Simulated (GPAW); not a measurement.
# A Ag chain with two Co atoms in line: relaxation, then transmission at several levels

How well does a Ag chain with two Co atoms in line conduct once its atoms have relaxed, and how much do cheaper levels lose?

Method: GPAW LCAO, PAW setups; relaxation of the junction within the symmetry of its start, lead ends held, in the first sound run; inputs show where later runs differ, in GPAW 26.7.0.

## Step 1: The structure

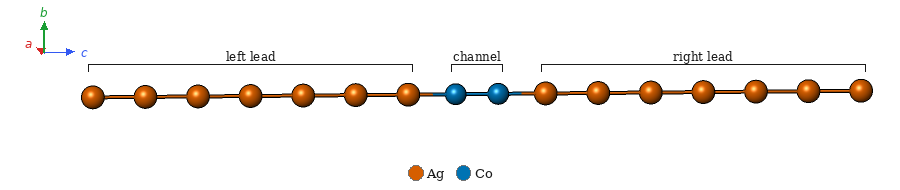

The cell as given, from the side, with the c axis across the page (silver orange, cobalt blue).

The cell holds 16 atoms: 14 Ag and 2 Co. Its edges and angles: a = 9.000 Å, b = 9.000 Å, c = 41.531 Å, α = 90.0°, β = 90.0°, γ = 90.0°. Regions: left lead, 7 atoms (7 Ag); channel, 2 atoms (2 Co); right lead, 7 atoms (7 Ag). Vacuum lies along a and b. The structure is stacked along c, and the current runs across the ab planes.

## Step 2: Relaxing the atoms

Transmission follows bond lengths closely, so the atoms between the held lead ends are relaxed first, within whatever symmetry the start has.

Input file run.py:

```python
import json
from ase import Atoms
from ase.constraints import FixAtoms
from ase.optimize import BFGS
from gpaw import GPAW, FermiDirac

device = Atoms(
    ['Ag', 'Ag', 'Ag', 'Ag', 'Ag', 'Ag', 'Ag', 'Co', 'Co', 'Ag', 'Ag', 'Ag', 'Ag', 'Ag', 'Ag', 'Ag'],
    positions=[
        [4.50000, 4.50000, 1.33000],
        [4.50000, 4.50000, 3.99000],
        [4.50000, 4.50000, 6.65000],
        [4.50000, 4.50000, 9.31000],
        [4.50000, 4.50000, 11.97000],
        [4.50000, 4.50000, 14.63000],
        [4.50000, 4.50000, 17.29000],
        [4.50000, 4.50000, 19.69050],
        [4.50000, 4.50000, 21.84050],
        [4.50000, 4.50000, 24.24100],
        [4.50000, 4.50000, 26.90100],
        [4.50000, 4.50000, 29.56100],
        [4.50000, 4.50000, 32.22100],
        [4.50000, 4.50000, 34.88100],
        [4.50000, 4.50000, 37.54100],
        [4.50000, 4.50000, 40.20100]],
    cell=[[9.0, 0.0, 0.0], [0.0, 9.0, 0.0], [0.0, 0.0, 41.531]],
    pbc=True,
    magmoms=[0.0, 0.0, 0.0, 0.0, 0.0, 0.0, 0.0, 2.0, 2.0, 0.0, 0.0, 0.0, 0.0, 0.0, 0.0, 0.0])

device.set_constraint(FixAtoms([0, 1, 2, 3, 4, 5, 10, 11, 12, 13, 14, 15]))
device.calc = GPAW(mode='lcao', basis='dzp', xc='PBE', h=0.18,
                   kpts={'size': (1, 1, 2), 'gamma': True},
                   symmetry={'tolerance': 1e-3, 'extra_ids': [1, 1, 1, 1, 1, 1, 0, 0, 0, 0, 1, 1, 1, 1, 1, 1]},
                   occupations=FermiDirac(0.1), maxiter=250,
                   mixer=dict(beta=0.05, nmaxold=8, weight=100.0),
                   convergence=dict(density=0.0001), txt='relax.txt')
path = []
opt = BFGS(device, maxstep=0.15)
opt.attach(lambda: path.append((device.get_potential_energy(), device.positions.tolist(), device.get_forces().tolist())))
relaxed = bool(opt.run(fmax=0.05, steps=50))
json.dump(dict(relaxed=relaxed, path=path, positions=device.positions.tolist(), moments=device.get_magnetic_moments().tolist(),
               forces=device.get_forces(apply_constraint=False).tolist()), open('result.json', 'w'))
```

The run is started by

```bash
$ OMP_NUM_THREADS=1 OPENBLAS_NUM_THREADS=1 python run.py
```

Output:

```text
Step          Energy          fmax
BFGS:    0      -20.699682        1.787315
BFGS:    1      -20.790054        1.171424
BFGS:    2      -20.850455        0.231849
BFGS:    3      -20.851940        0.094859
BFGS:    4      -20.852135        0.094246
BFGS:    5      -20.852685        0.038931
```

Wall time 14 min (1 thread of Arm Neoverse V1, shared host); peak memory 2.5 GiB.

Step by step:

| step | energy less that of the first step (eV) | largest force (eV/Å) |
| --- | --- | --- |
| 1 | 0.0000 | 1.7873 |
| 2 | -0.1039 | 1.1714 |
| 3 | -0.1889 | 0.2318 |
| 4 | -0.1871 | 0.0949 |
| 5 | -0.1865 | 0.0942 |
| 6 | -0.1868 | 0.0389 |

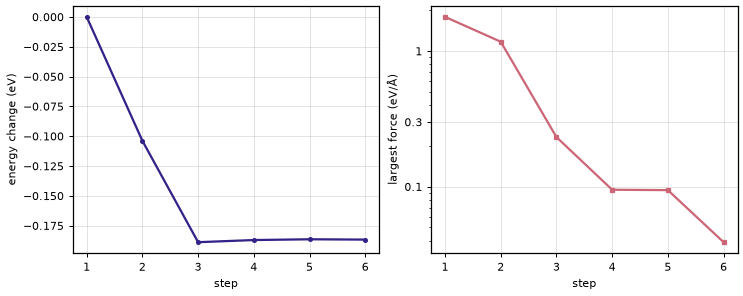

Energy and largest force along the relaxation.

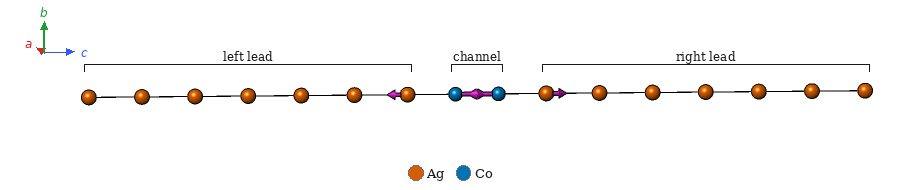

Displacements in the relaxation, exaggerated; the longest in the cell stands for 0.06 Å.

The atoms that moved most (Å):

| atom | dx | dy | dz | length |
| --- | --- | --- | --- | --- |
| Co8 | 0.000 | 0.000 | 0.064 | 0.064 |
| Co9 | 0.000 | 0.000 | -0.064 | 0.064 |
| Ag10 | 0.000 | 0.000 | 0.037 | 0.037 |
| Ag7 | 0.000 | 0.000 | -0.037 | 0.037 |

Numbers from this step:

- sum of the site moments: 4.565 μB

Site moment by atom:

| atom | site moment (μB) |
| --- | --- |
| Ag1 | 0.00 |
| Ag2 | 0.00 |
| Ag3 | 0.00 |
| Ag4 | 0.00 |
| Ag5 | 0.00 |
| Ag6 | 0.01 |
| Ag7 | 0.03 |
| Co8 | 2.25 |
| Co9 | 2.25 |
| Ag10 | 0.03 |
| Ag11 | 0.01 |
| Ag12 | 0.00 |
| Ag13 | 0.00 |
| Ag14 | 0.00 |
| Ag15 | 0.00 |
| Ag16 | 0.00 |

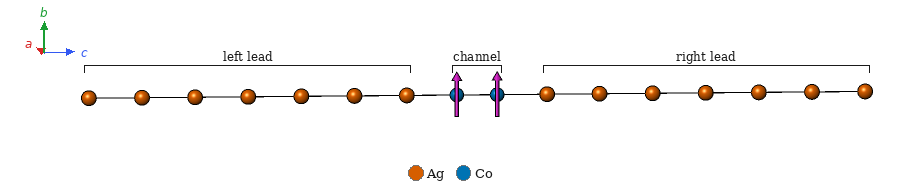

Site moment as arrows, the longest 2.25 μB. Up and down stand for the sign. Arrows give size and sign along the axis of quantisation, drawn up and down the page.

The relaxation lowered the energy of the cell by 0.187 eV (energies extrapolated to zero smearing; the optimiser's log prints free energies). The largest force left on a free atom is 0.039 eV/Å.

## Step 3: Double-zeta polarised basis

Localised orbitals split the wire into layers that couple to their neighbours alone, which is what the Green's function method needs; double zeta with polarisation is the usual level for numbers.

This step: GPAW LCAO, PAW setups; Landauer transmission from Green's functions with principal layers (ASE), zero bias (GPAW 26.7.0).

Input file run.py:

```python
import json
import numpy as np
from ase import Atoms
from ase.transport.calculators import TransportCalculator
from gpaw import GPAW, FermiDirac
from gpaw.lcao.tools import get_lcao_hamiltonian
from scipy.linalg import eigh

# The junction with lead layers at both ends, along the third cell vector
device = Atoms(
    ['Ag', 'Ag', 'Ag', 'Ag', 'Ag', 'Ag', 'Ag', 'Co', 'Co', 'Ag', 'Ag', 'Ag', 'Ag', 'Ag', 'Ag', 'Ag'],
    positions=[
        [4.50000, 4.50000, 1.33000],
        [4.50000, 4.50000, 3.99000],
        [4.50000, 4.50000, 6.65000],
        [4.50000, 4.50000, 9.31000],
        [4.50000, 4.50000, 11.97000],
        [4.50000, 4.50000, 14.63000],
        [4.50000, 4.50000, 17.25291],
        [4.50000, 4.50000, 19.75476],
        [4.50000, 4.50000, 21.77624],
        [4.50000, 4.50000, 24.27809],
        [4.50000, 4.50000, 26.90100],
        [4.50000, 4.50000, 29.56100],
        [4.50000, 4.50000, 32.22100],
        [4.50000, 4.50000, 34.88100],
        [4.50000, 4.50000, 37.54100],
        [4.50000, 4.50000, 40.20100]],
    cell=[[9.0, 0.0, 0.0], [0.0, 9.0, 0.0], [0.0, 0.0, 41.531]],
    pbc=True,
    magmoms=[0.0, 0.0, 0.0, 0.0, 0.0, 0.0, 0.0, 2.0, 2.0, 0.0, 0.0, 0.0, 0.0, 0.0, 0.0, 0.0])

# One principal layer of the lead: the first 4 atoms of the device
lead = Atoms(
    ['Ag', 'Ag', 'Ag', 'Ag'],
    positions=[
        [4.50000, 4.50000, 1.33000],
        [4.50000, 4.50000, 3.99000],
        [4.50000, 4.50000, 6.65000],
        [4.50000, 4.50000, 9.31000]],
    cell=[[9.0, 0.0, 0.0], [0.0, 9.0, 0.0], [0.0, 0.0, 10.64]],
    pbc=True,
    magmoms=[0.0, 0.0, 0.0, 0.0])

settings = dict(mode='lcao', basis='dzp', xc='PBE', h=0.18,
                occupations=FermiDirac(0.1), maxiter=250,
                mixer=dict(beta=0.05, nmaxold=8, weight=100.0),
                convergence=dict(density=0.0001))
energies = np.arange(-2, 2 + 1e-9, 0.025)
eta = 0.0001
n1, n2 = 1, 1
# k and -k transmit alike, so half of the mesh across the current serves
mesh = [(i, j) for i in range(n1) for j in range(n2) if (i, j) <= (-i % n1, -j % n2)]
weights = np.array([1 if (i, j) == (-i % n1, -j % n2) else 2 for i, j in mesh]) / (n1 * n2)


def ground_state(atoms, size, txt):
    atoms.calc = GPAW(kpts={'size': size, 'gamma': True}, symmetry={'tolerance': 1e-3}, txt=txt, **settings)
    atoms.get_potential_energy()
    return atoms.calc.get_fermi_level()


def blocks(atoms, fermi, points, nz, cells):
    """H - E_F S and S between cell 0 and the cells above it, at each point across the current."""
    kz = np.arange(nz) / nz
    calc = atoms.calc.fixed_density(kpts=[(*k, z) for k in points for z in kz], symmetry='off', txt=None)
    H, S = get_lcao_hamiltonian(calc)
    H = (H - fermi * S).reshape(len(H), len(points), nz, *S.shape[1:])
    S = S.reshape(H.shape[1:])
    phases = [np.exp(-2j * np.pi * kz * R) / nz for R in cells]
    return [(np.einsum('skzij,z->ksij', H, p), np.einsum('kzij,z->kij', S, p)) for p in phases]


def pair(a, b):
    return np.block([[a, b], [b.T.conj(), a]])


def count_channels(h, s, cells, nk=240):
    """Half the number of times that the lead's bands cross each energy, unfolded to its shortest repeat."""
    b = len(h) // cells
    bands = []
    for k in (np.arange(nk + 1) + 0.5) / nk:
        hk, sk = h[:b, :b].copy(), s[:b, :b].copy()
        for R in range(1, cells):
            phase, block = np.exp(2j * np.pi * k * R), slice(R * b, (R + 1) * b)
            hk += h[:b, block] * phase + (h[:b, block] * phase).T.conj()
            sk += s[:b, block] * phase + (s[:b, block] * phase).T.conj()
        w, u = eigh(sk)
        x = u[:, w > 1e-5] / w[w > 1e-5]**0.5  # drop near-dependent combinations
        bands.append(np.r_[eigh(x.T.conj() @ hk @ x, eigvals_only=True), [1e9] * (w <= 1e-5).sum()])
    below = np.array(bands)[:, :, None] < energies
    return (below[1:] != below[:-1]).sum((0, 1)) / 2


fermi_lead = ground_state(lead, (1, 1, 11), 'lead.txt')
fermi_device = ground_state(device, (1, 1, 2), 'device.txt')
T, channels, eigen, tail, misfit, shifts = [], [], [], 0.0, 0.0, []
for first in range(0, len(mesh), 217):
    points = [(i / n1, j / n2) for i, j in mesh[first:first + 217]]
    (H0k, S0k), (H1k, S1k), (H2k, _) = blocks(lead, fermi_lead, points, 5, range(3))
    [(Hk, Sk)] = blocks(device, fermi_device, points, 2, [0])
    tail = max(tail, abs(H2k).max())
    for H0, S0, H1, S1, H, S in zip(H0k, S0k, H1k, S1k, Hk, Sk):
        n = len(S0)
        # Shift the lead onto the potential of the device's first layer
        shift = ((H[:, 0, 0] - H0[:, 0, 0]) / S0[0, 0]).real.mean()
        shifts.append(shift)
        misfit = max(misfit, abs(H[:, :n, :n] - H0 - shift * S0).max())
        Tk, Ck, Ek = [], [], []
        for s in range(len(H)):
            t = s % len(H0)  # a lead without moments serves both spins
            h1, s1 = pair(H0[t] + shift * S0, H1[t] + shift * S1), pair(S0, S1)
            leads = dict(h1=h1, s1=s1, energies=energies, eta=eta, eta1=eta, eta2=eta)
            calc = TransportCalculator(h=H[s], s=S, eigenchannels=3, **leads)
            Tk.append(calc.get_transmission())
            Ek.append(np.sort(calc.eigenchannels_ne, axis=0)[::-1])
            Ck.append(count_channels(h1, s1, 8))
        T.append(Tk)
        channels.append(Ck)
        eigen.append(Ek)
T, channels = np.array(T), np.array(channels)
mean, open_channels = np.einsum('kse,k->se', T, weights), np.einsum('kse,k->se', channels, weights)

print(f'basis functions: device {len(S)}, principal layer {n}')
print(f'Fermi level: lead {fermi_lead:.4f} eV, device {fermi_device:.4f} eV; lead shifted by {np.mean(shifts):.4f} eV')
print(f'largest coupling past the next layer {tail:.2e} eV, largest misfit of the first layer {misfit:.3f} eV')
print('  E-E_F (eV)   ' + 'T up        T down      channels up  channels down')
for e, t, c in zip(energies, mean.T, open_channels.T):
    print(f'{e:10.3f}  ', *[f'{x:11.4e}' for x in t], *[f'{x:9.4f}' for x in c])

kT = 8.617333e-5 * 300
fine = np.linspace(energies[0], energies[-1], 4001)
both = np.exp(np.interp(fine, energies, np.log(np.maximum(mean.sum(0) * 2 / len(mean), 1e-30))))
fermi = lambda mu: 1 / (1 + np.exp(np.clip((fine - mu) / kT, -200, 200)))
slope = fermi(0) * (1 - fermi(0)) / kT
G = np.trapezoid(both * slope, fine) / 2
seebeck = -np.trapezoid(both * slope * fine, fine) / (2 * G * 300) * 1e6
print(f'conductance at 300 K: {G:.5g} G0 a cell; thermopower {seebeck:.4g} uV/K')
bias = [0.1, 0.2, 0.5, 1.0, 1.5, 2.0]
current = [38.74 * np.trapezoid(both * (fermi(V / 2) - fermi(-V / 2)), fine) for V in bias]
for V, I in zip(bias, current):
    print(f'current from the zero-bias T(E) at {V} V: {I:.5g} uA')
zero = abs(energies).argmin()
json.dump(dict(energies=energies.tolist(), T=mean.tolist(), channels=open_channels.tolist(), G=G, seebeck=seebeck,
               bias=bias, current=current, tail=tail, misfit=misfit, shift=np.mean(shifts), n_device=len(S), n_lead=n,
               fermi=[fermi_lead, fermi_device], energy=device.get_potential_energy(),
               moments=device.get_magnetic_moments().tolist(), mesh=mesh, weights=weights.tolist(),
               T_k=T[:, :, zero].tolist(), eigen=np.array(eigen[0]).tolist()), open('result.json', 'w'))
```

Output:

```text
basis functions: device 408, principal layer 108
Fermi level: lead -3.7835 eV, device -3.6204 eV; lead shifted by -0.0017 eV
largest coupling past the next layer 3.56e-05 eV, largest misfit of the first layer 0.019 eV
  E-E_F (eV)   T up        T down      channels up  channels down
    -2.000    4.6008e-01  2.6710e-01    3.0000    3.0000
    -1.975    4.2304e-01  2.1767e-01    3.0000    3.0000
    -1.950    3.8676e-01  1.7480e-01    3.0000    3.0000
    -1.925    3.5128e-01  1.3821e-01    3.0000    3.0000
    -1.900    3.1671e-01  1.0742e-01    3.0000    3.0000
    -1.875    2.8299e-01  8.1854e-02    3.0000    3.0000
    -1.850    2.4957e-01  6.0885e-02    3.0000    3.0000
    -1.825    2.1470e-01  4.3839e-02    3.0000    3.0000
    -1.800    1.7362e-01  2.9916e-02    3.0000    3.0000
    -1.775    1.2657e-01  1.8734e-02    1.0000    1.0000
    -1.750    1.1527e-01  1.2150e-02    1.0000    1.0000
    -1.725    1.0493e-01  7.4981e-03    1.0000    1.0000
    -1.700    9.5552e-02  4.3423e-03    1.0000    1.0000
    -1.675    8.6733e-02  2.2986e-03    1.0000    1.0000
    -1.650    7.6476e-02  1.0453e-03    1.0000    1.0000
    -1.625    5.6076e-02  3.2763e-04    1.0000    1.0000
[...]
1.825    9.9891e-01  9.8414e-01    1.0000    1.0000
     1.850    9.9887e-01  9.8392e-01    1.0000    1.0000
     1.875    9.9882e-01  9.8370e-01    1.0000    1.0000
     1.900    9.9877e-01  9.8348e-01    1.0000    1.0000
     1.925    9.9870e-01  9.8327e-01    1.0000    1.0000
     1.950    9.9862e-01  9.8306e-01    1.0000    1.0000
     1.975    9.9854e-01  9.8285e-01    1.0000    1.0000
     2.000    9.9844e-01  9.8265e-01    1.0000    1.0000
conductance at 300 K: 0.98572 G0 a cell; thermopower -0.03508 uV/K
current from the zero-bias T(E) at 0.1 V: 7.6375 uA
current from the zero-bias T(E) at 0.2 V: 15.276 uA
current from the zero-bias T(E) at 0.5 V: 38.205 uA
current from the zero-bias T(E) at 1.0 V: 76.481 uA
current from the zero-bias T(E) at 1.5 V: 114.74 uA
current from the zero-bias T(E) at 2.0 V: 152.14 uA
```

It took 5.4 min on 1 thread; peak memory 2.7 GiB.

This step gave:

- conductance: 0.9857 G₀
- largest coupling past the next principal layer: 3.56e-5 eV
- largest misfit of the first principal layer: 0.01852 eV
- shift that aligns the lead: -0.001698 eV
- basis functions of the junction: 408
- basis functions of a principal layer: 108
- transmission at the Fermi level, spin up: 0.9788
- lead channels, spin up: 1
- transmission at the Fermi level, spin down: 0.9926
- lead channels, spin down: 1

Each spin. Transmission, zone mean against energy, zero at the Fermi level:

| energy (eV) | T, spin up | T, spin down |
| --- | --- | --- |
| -2.000 | 0.460 | 0.267 |
| -1.500 | 8.0e-11 | 3.3e-11 |
| -1.000 | 0.929 | 0.831 |
| -0.500 | 0.977 | 0.997 |
| 0.000 | 0.979 | 0.993 |
| 0.500 | 0.987 | 0.996 |
| 1.000 | 0.994 | 0.991 |
| 1.500 | 0.998 | 0.987 |
| 2.000 | 0.998 | 0.983 |

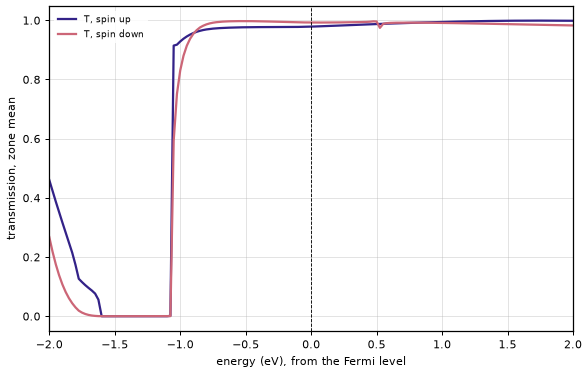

Transmission, zone mean, plotted against energy.

Crossings of the lead's bands, unfolded to its shortest repeat. Open channels, zone mean against energy, zero at the Fermi level:

| energy (eV) | channels, spin up | channels, spin down |
| --- | --- | --- |
| -2.000 | 3 | 3 |
| -1.800 | 3 | 3 |
| -1.600 | 0 | 0 |
| -1.400 | 0 | 0 |
| -1.200 | 0 | 0 |
| -1.000 | 1 | 1 |
| -0.800 | 1 | 1 |
| -0.600 | 1 | 1 |
| -0.400 | 1 | 1 |
| -0.200 | 1 | 1 |
| 0.000 | 1 | 1 |
| 0.200 | 1 | 1 |
| 0.400 | 1 | 1 |
| 0.600 | 1 | 1 |
| 0.800 | 1 | 1 |
| 1.000 | 1 | 1 |
| 1.200 | 1 | 1 |
| 1.400 | 1 | 1 |
| 1.600 | 1 | 1 |
| 1.800 | 1 | 1 |
| 2.000 | 1 | 1 |

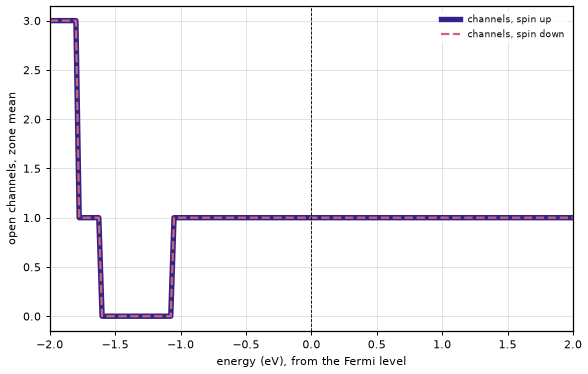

Open channels, zone mean against energy.

Not self-consistent under bias; the bias window is split evenly. The current through one cell, from the zero-bias transmission by bias:

| bias (V) | current through one cell, from the zero-bias transmission (μA) |
| --- | --- |
| 0.100 | 7.64 |
| 0.200 | 15.3 |
| 0.500 | 38.2 |
| 1.000 | 76.5 |
| 1.500 | 115 |
| 2.000 | 152 |

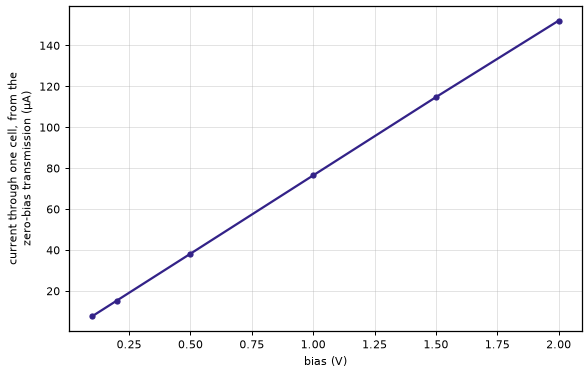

Current through one cell, from the zero-bias transmission, plotted against bias.

Table of transmission of the three most open eigenchannels by energy, zero at the Fermi level:

| energy (eV) | channel 1 up | channel 2 up | channel 3 up | channel 1 down | channel 2 down | channel 3 down |
| --- | --- | --- | --- | --- | --- | --- |
| -2.0000 | 0.263 | 0.0985 | 0.0985 | 0.253 | 0.00707 | 0.00707 |
| -1.7500 | 0.115 | 2.6e-10 | 2.6e-10 | 0.0121 | 1.1e-11 | 1.1e-11 |
| -1.5000 | 7.9e-11 | 0 | 0 | 3.3e-11 | 0 | 0 |
| -1.2500 | 6.3e-8 | 0 | 0 | 3.9e-9 | 0 | 0 |
| -1.0000 | 0.929 | 3.4e-12 | 2.4e-12 | 0.831 | 4.0e-12 | 2.8e-12 |
| -0.7500 | 0.972 | 3.2e-11 | 0 | 0.992 | 4.0e-11 | 0 |
| -0.5000 | 0.977 | 3.4e-11 | 0 | 0.997 | 4.2e-11 | 0 |
| -0.2500 | 0.977 | 3.5e-11 | 0 | 0.995 | 4.2e-11 | 0 |
| 0.0000 | 0.979 | 3.4e-11 | 0 | 0.993 | 4.2e-11 | 0 |
| 0.2500 | 0.983 | 3.4e-11 | 0 | 0.993 | 4.4e-11 | 0 |
| 0.5000 | 0.987 | 3.3e-11 | 0 | 0.996 | 2.6e-10 | 0 |
| 0.7500 | 0.991 | 3.2e-11 | 0 | 0.992 | 3.1e-11 | 0 |
| 1.0000 | 0.994 | 3.0e-11 | 0 | 0.991 | 3.2e-11 | 0 |
| 1.2500 | 0.997 | 2.8e-11 | 0 | 0.989 | 3.1e-11 | 0 |
| 1.5000 | 0.998 | 2.5e-11 | 0 | 0.987 | 2.8e-11 | 0 |
| 1.7500 | 0.999 | 2.2e-11 | 0 | 0.985 | 2.5e-11 | 0 |
| 2.0000 | 0.998 | 1.8e-11 | 0 | 0.983 | 2.2e-11 | 0 |

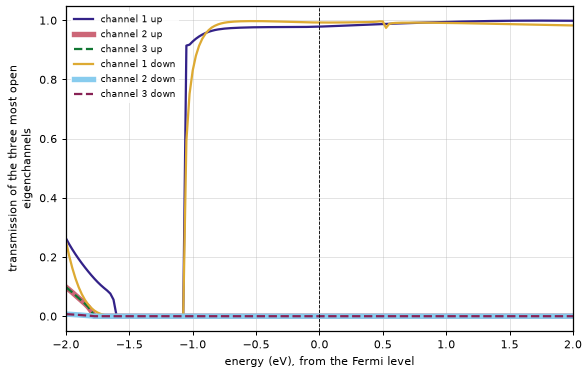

Transmission of the three most open eigenchannels against energy.

Couplings past the next layer reach 3.6e-5 eV, small enough to drop; the matrix elements of the cell's first layer differ from the bulk lead's by up to 0.019 eV. That layer keeps its own values in the calculation, and only beyond it is the lead taken as perfect. The Fermi levels of lead and junction count from different zeros of potential, one for each periodic cell; with both set to zero, the small remaining shift is what aligns them. By hand: G = 0.9857 × 77.48 μS = 76.4 μS, a resistance of 13.1 kΩ; at 0.1 V a linear junction would pass 7.64 μA, and the integral over the bias window gives 7.64 μA.

(Part 1 of 3 ends here.)

[Logs are printed without paths, hosts, clocks, repeated set-up lines and the standing remarks that a program may print on its own settings, such as how far it seeks lower states.]

[Hosts, paths, dates, database ids (printed as entryN), source tags and the programs' standing remarks are cut or masked in the printed files.]
